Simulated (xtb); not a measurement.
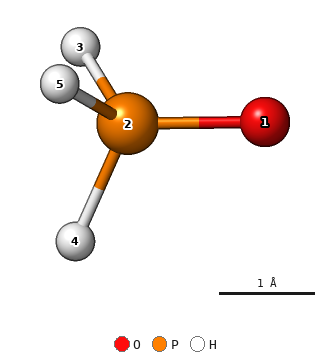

*The structure as given in the input (ball-and-stick view, seen on its broad side; atoms are numbered from 1 in the order of the input).*

Bond lengths as drawn: H–P 1.39 Å and O–P 1.45 Å.

## Energy and gradient calculation of PH3O (charge +1)

The run: energy and gradient calculation of PH3O, charge +1, multiplicity 2. Method and program: GFN0-xTB (xtb 6.7.1).

The geometry is that of the parent species in another charge or spin state. The geometry comes from this level: GFN2-xTB.

### Input (geom.xyz)
```
5
H3OP
O     -1.381960    -0.328270     0.532950
P     -0.058510    -0.014650     0.022530
H      0.807060     0.564860     0.939400
H      0.663660    -1.098320    -0.454890
H     -0.030250     0.876380    -1.039990
```

Hardware: 1 thread of Intel Xeon @ 2.50GHz (Skylake/Cascade Lake), 128 GiB of memory available, shared host.

Command:
```bash
xtb geom.xyz --grad --chrg 1 --uhf 1 --gfn0 > geom.out
```

### The program's output
```
* xtb version 6.7.1
   ID    Z sym.   atoms
    1    8 O      1
    2   15 P      2
    3    1 H      3-5

           -------------------------------------------------
          |                Calculation Setup                |
           -------------------------------------------------

          program call               : xtb geom.xyz --grad --chrg 1 --uhf 1 --gfn0
          coordinate file            : geom.xyz
          omp threads                :                     1

########################################################################
[WARNING] Please study the warnings concerning your input carefully
-1- prog_main_parseArguments: The use of '--gfn0' is discouraged, please use '--gfn 0' next time
########################################################################

           -------------------------------------------------
          |                 G F N 0 - x T B                 |
           -------------------------------------------------

      * Hamiltonian:
        H0-scaling (s, p, d)           2.000000    2.486800    2.270000
        zeta-weighting                 1.000000
      * Dispersion:
        s8                             2.850000
        a1                             0.800000
        a2                             4.600000
        s9                             0.000000
      * Repulsion:
        kExp                           1.500000
        rExp                           1.000000
      * Coulomb:
        alpha                          0.000000
        third order                    atomic
        anisotropic                    false
      * Polar bond correction:
        rad-shift                      0.053700
        strength                      -0.012900
        en-exp                         3.484700
        en-scale                       0.509700

          ...................................................
          :                      SETUP                      :
          :.................................................:
          :  # basis functions                  20          :
          :  # atomic orbitals                  19          :
          :  # shells                           11          :
          :  # electrons                        13          :
          :  electronic temp.          300.0000000     K    :
          :  accuracy                    1.0000000          :
          :  -> integral cutoff          0.2500000E+02      :
          :  -> integral neglect         0.1000000E-07      :
          ...................................................
  Checking positiv definite overlap ...  done.

         #    Occupation            Energy/Eh            Energy/eV
      -------------------------------------------------------------
         1        2.0000           -0.6951102             -18.9149
         2        2.0000           -0.6192342             -16.8502
         3        2.0000           -0.5202547             -14.1569
         4        2.0000           -0.5200920             -14.1524
         5        2.0000           -0.4842120             -13.1761
         6        1.5037           -0.4455773             -12.1248
         7        1.4963           -0.4455493             -12.1240 (HOMO)
         8                         -0.1854139              -5.0454 (LUMO)
         9                         -0.1524464              -4.1483
        10                         -0.1519959              -4.1360
        11                         -0.0970048              -2.6396
        12                         -0.0969706              -2.6387
       ...                                ...                  ...
        19                          0.9804382              26.6791
      -------------------------------------------------------------
                  HL-Gap            0.2601354 Eh            7.0786 eV
             Fermi-level            0.0000000 Eh            0.0000 eV

 EHT (total)                   0 d,  0 h,  0 min,  0.002 sec
 EHT setup                      ...        0 min,  0.000 sec (  3.991%)
 Coordination number            ...        0 min,  0.000 sec (  2.025%)
 EEQ model density              ...        0 min,  0.000 sec (  1.974%)
 D4 Dispersion                  ...        0 min,  0.000 sec (  9.991%)
 Integral evaluation            ...        0 min,  0.000 sec ( 25.116%)
 Cholesky factorization         ...        0 min,  0.000 sec (  1.687%)
 Zeroth order Hamiltonian       ...        0 min,  0.000 sec ( 11.988%)
 Gradient calculation           ...        0 min,  0.001 sec ( 32.817%)

         :::::::::::::::::::::::::::::::::::::::::::::::::::::
         ::                     SUMMARY                     ::
         :::::::::::::::::::::::::::::::::::::::::::::::::::::
         :: total energy              -5.528936125381 Eh    ::
         :: gradient norm              0.037036799192 Eh/a0 ::
         :: HOMO-LUMO gap              7.078644981462 eV    ::
         ::.................................................::
         :: H0 energy                 -7.015813193757 Eh    ::
         :: repulsion energy           0.069119587288 Eh    ::
         :: electrostat energy         1.418174627818 Eh    ::
         :: -> Gsolv                   0.000000000000 Eh    ::
         ::    -> Gsasa                0.000000000000 Eh    ::
         ::    -> Gshift               0.000000000000 Eh    ::
         :: dispersion energy         -0.000417146730 Eh    ::
         :: short-range corr.          0.000000000000 Eh    ::
         :: add. restraining           0.000000000000 Eh    ::
         :: total charge               1.000000000000 e     ::
         :::::::::::::::::::::::::::::::::::::::::::::::::::::

           -------------------------------------------------
          |                Property Printout                |
           -------------------------------------------------

    * Orbital Energies and Occupations

         #    Occupation            Energy/Eh            Energy/eV
      -------------------------------------------------------------
         1        2.0000           -0.6951102             -18.9149
         2        2.0000           -0.6192342             -16.8502
         3        2.0000           -0.5202547             -14.1569
         4        2.0000           -0.5200920             -14.1524
         5        2.0000           -0.4842120             -13.1761
         6        1.5037           -0.4455773             -12.1248
         7        1.4963           -0.4455493             -12.1240 (HOMO)
         8                         -0.1854139              -5.0454 (LUMO)
         9                         -0.1524464              -4.1483
        10                         -0.1519959              -4.1360
        11                         -0.0970048              -2.6396
        12                         -0.0969706              -2.6387
        13                         -0.0705466              -1.9197
        14                          0.0352784               0.9600
        15                          0.0354810               0.9655
        16                          0.1273551               3.4655
        17                          0.9665183              26.3003
        18                          0.9783940              26.6235
        19                          0.9804382              26.6791
      -------------------------------------------------------------
                  HL-Gap            0.2601354 Eh            7.0786 eV
             Fermi-level            0.0000000 Eh            0.0000 eV

     #   Z          covCN         q      C6AA      α(0)
     1   8 O        0.808    -0.039    15.598     5.299
     2  15 P        3.740     0.268   152.284    22.112
     3   1 H        0.977     0.257     0.849     1.440
     4   1 H        0.977     0.257     0.849     1.440
     5   1 H        0.977     0.257     0.849     1.440

 Mol. C6AA /au·bohr⁶  :        357.874928
 Mol. C8AA /au·bohr⁸  :      14047.230471
 Mol. α(0) /au        :         31.730061

Wiberg/Mayer (AO) data.
largest (>0.10) Wiberg bond orders for each atom

 ---------------------------------------------------------------------------
     #   Z sym  total        # sym  WBO       # sym  WBO       # sym  WBO
 ---------------------------------------------------------------------------
     1   8 O    1.801 --     2 P    1.713
     2  15 P    4.417 --     1 O    1.713     4 H    0.902     3 H    0.901
                             5 H    0.901
     3   1 H    0.926 --     2 P    0.901
     4   1 H    0.926 --     2 P    0.902
     5   1 H    0.926 --     2 P    0.901
 ---------------------------------------------------------------------------

Topologies differ in total number of bonds
Writing topology from bond orders to xtbtopo.mol

 dipole moment from electron density (au)
     X       Y       Z
  -0.4282  -0.1035   0.1643  total (Debye):    1.195

           -------------------------------------------------
          | TOTAL ENERGY               -5.528936125381 Eh   |
          | GRADIENT NORM               0.037036799192 Eh/α |
          | HOMO-LUMO GAP               7.078644981462 eV   |
           -------------------------------------------------

------------------------------------------------------------------------
------------------------------------------------------------------------
 total:
 *  cpu-time:     0 d,  0 h,  0 min,  0.017 sec
 * ratio c/w:     0.999 speedup
 SCF:
 *  cpu-time:     0 d,  0 h,  0 min,  0.002 sec
 * ratio c/w:     0.999 speedup
```

### Key numbers

- outcome: converged
- electrons treated: 13
- total energy: −5.528936 hartree
- dispersion energy: −0.000417 hartree
- basis functions: 20
- largest force: 1.330 eV/Å
- peak memory: 0.07 GiB
